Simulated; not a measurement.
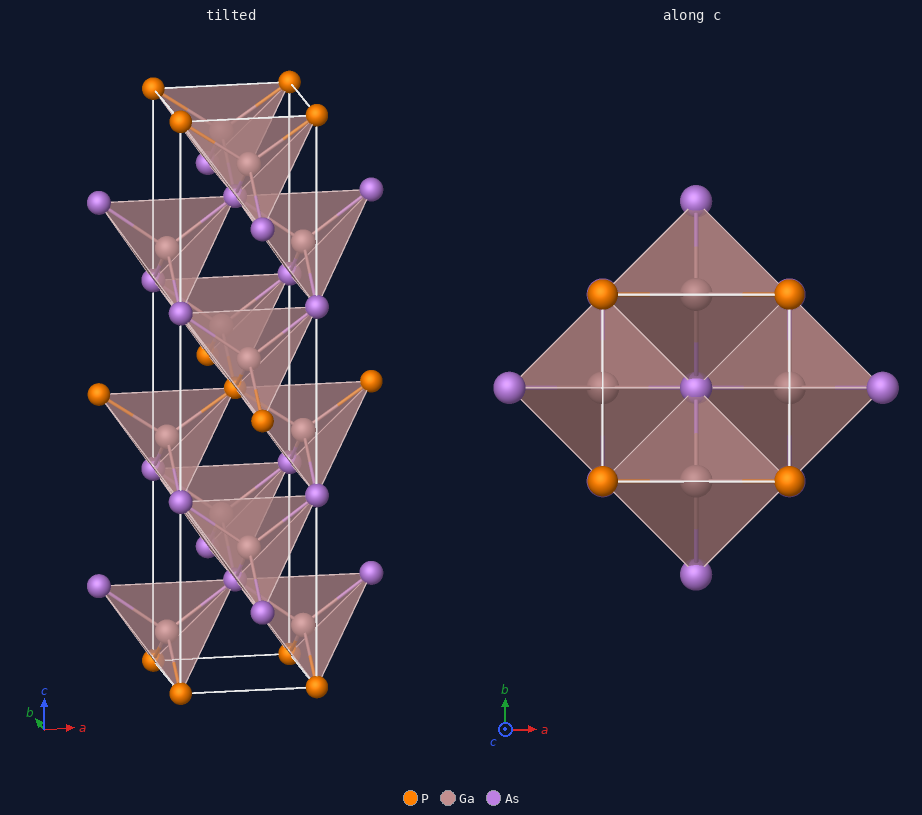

Drawn in the polyhedral manner and seen slightly off an axis and along the c axis. The parallelepiped is the conventional unit cell. Some atoms of the next cells are drawn as well.

Ga3As2P, space group I-4m2 (No. 119), a = 3.955 Å, b = 3.955 Å, c = 16.783 Å, α = 90.00°, β = 90.00°, γ = 90.00°. It goes back to a structure type filled with these elements by a generator (whether the compound takes this form wasn't checked). Earlier steps of the study, as a rule a relaxation of our own, may have changed the cell and positions, so they can lie some per cent off the listed ones. A calculation with the program used it as input.

This one geometry was computed with an electronic-structure code (DFT, plane waves, PAW) at five levels of theory: PBE0, PBE, PBE with spin-orbit coupling, r2SCAN and HSE06. It was relaxed beforehand with r2SCAN.

Which level gives the highest pressure at this volume, and what does that say about its equilibrium volume?

Highest: PBE (2.7 GPa) and PBE with spin-orbit coupling (2.7 GPa), which points to the largest equilibrium volume. Lowest, with the smallest volume: PBE0 (0.4 GPa) and r2SCAN (0.0 GPa). Levels within 0.5 GPa of each other can't be told apart.

How does the band gap change with the level of theory?

PBE with spin-orbit coupling: a gap of 0.78 eV, direct; PBE: a gap of 0.87 eV, direct; r2SCAN: a gap of 1.37 eV, direct; HSE06: a gap of 1.77 eV, direct; PBE0: a gap of 2.36 eV, direct.

Collect the results in a table.

| level | cutoff (eV) | k-mesh of the run's cell | gap (eV) | pressure (GPa) |
| --- | --- | --- | --- | --- |
| PBE0 | 420 | 6×6×6 | 2.36 | 0.4 |
| PBE | 420 | 10×10×10 | 0.87 | 2.7 |
| PBE with spin-orbit coupling | 420 | 10×10×10 | 0.78 | 2.7 |
| r2SCAN | 500 | 10×10×10 | 1.37 | 0.0 |
| HSE06 | 420 | 6×6×6 | 1.77 | 0.6 |

Gaps are taken on the k-mesh, the band path or extra points of each run.

Timing: 5 timed runs behind this (inputs of 6 atoms) took 22 s to 8.4 min of wall time each (median 2 min), on 4 threads of Arm Neoverse V2. Of these: PBE band structure, 22 s; r2SCAN single point, 43 s; HSE06 single point, 7.7 min; PBE0 single point, 8.4 min. Launch command: `dft run input.yaml --threads 4 --pin off --max-ram 6451MiB --backend cpu --events-out ev --progress --plain --runs-dir out`. This isn't a like-for-like benchmark. The hosts were shared, and the program was a development build.
